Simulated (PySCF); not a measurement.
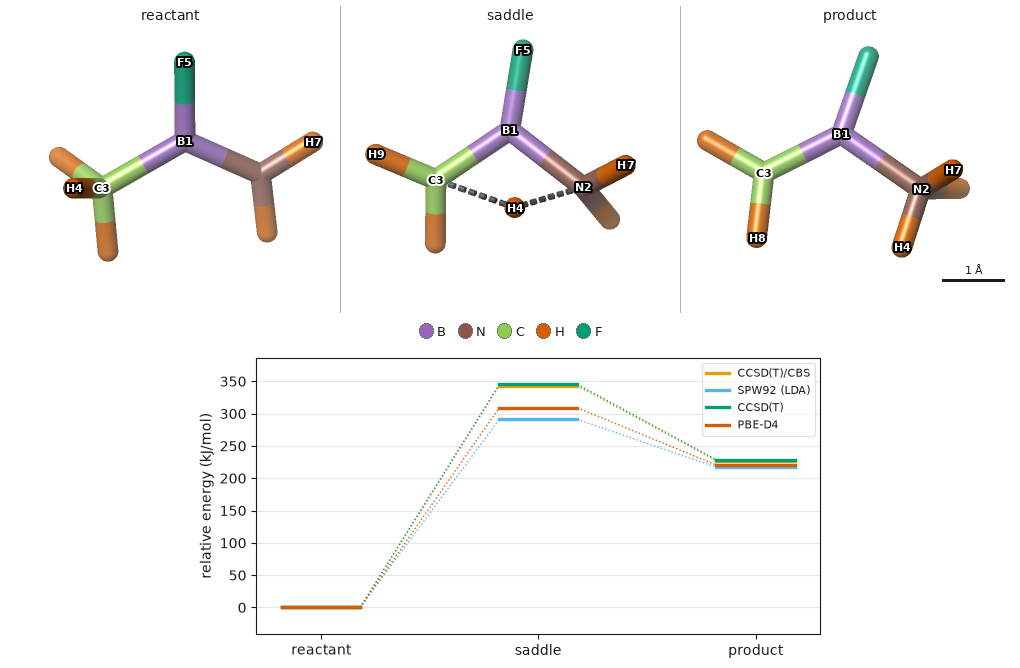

A reaction step of CH₅BFN, with its energy diagram. Style: stick. Shown face on. Dashed sticks mark bonds that form or break.

Stationary points at PBE0-D4/def2-TZVP, single-point energies with CCSD(T)/CBS, SPW92 (LDA), CCSD(T), PBE-D4 (def2-TZVPP where no basis is named; PySCF 2.14.0). The energies are electronic, without zero-point or thermal terms, and both ends are the minima reached downhill from the saddle, with any fragments still in contact. CCSD(T)/CBS stands for a frozen-core estimate: MP2 correlation extrapolated from def2-TZVPP and def2-QZVPP, CCSD(T) minus MP2 from the smaller set.

**What happens, and what does it cost?**

From the reactant over the saddle to the product, a bond forms: H–N (3.33 → 1.29 → 1.02 Å). A bond breaks: C–H (1.09 → 1.56 → 2.60 Å). The saddle has one imaginary mode, 1631i cm⁻¹. With CCSD(T)/CBS the barrier is 342.7 kJ/mol from the reactant and 115.8 kJ/mol from the product, and the product lies 226.9 kJ/mol above the reactant.

| level | barrier from the reactant (kJ/mol) | barrier from the product (kJ/mol) | the product less the reactant (kJ/mol) |
| --- | --- | --- | --- |
| CCSD(T)/CBS | 342.7 | 115.8 | 226.9 |
| SPW92 (LDA) | 291.1 | 74.2 | 216.9 |
| CCSD(T) | 345.0 | 116.5 | 228.5 |
| PBE-D4 | 309.0 | 88.7 | 220.3 |

Against CCSD(T)/CBS, CCSD(T) comes closest on the barrier from the reactant (+2.4 kJ/mol) and SPW92 (LDA) misses most (−51.6 kJ/mol).

Run times: 12 of the runs behind this (PySCF; inputs of 9 atoms) needed 6.9 s to 4.1 min of wall time each (median 86 s), on 4 threads of virtual AMD Turin. Of these: PBE-D4/def2-TZVPP (3 runs), 12 to 13 s each; PBE0-D4/def2-TZVP vibrational analysis (3 runs), 2.7 to 2.8 min each; CCSD(T)/def2-TZVPP (3 runs), 4 to 4.1 min each. Each time covers all that its run computed. The hosts were shared with other jobs, which can slow a run.
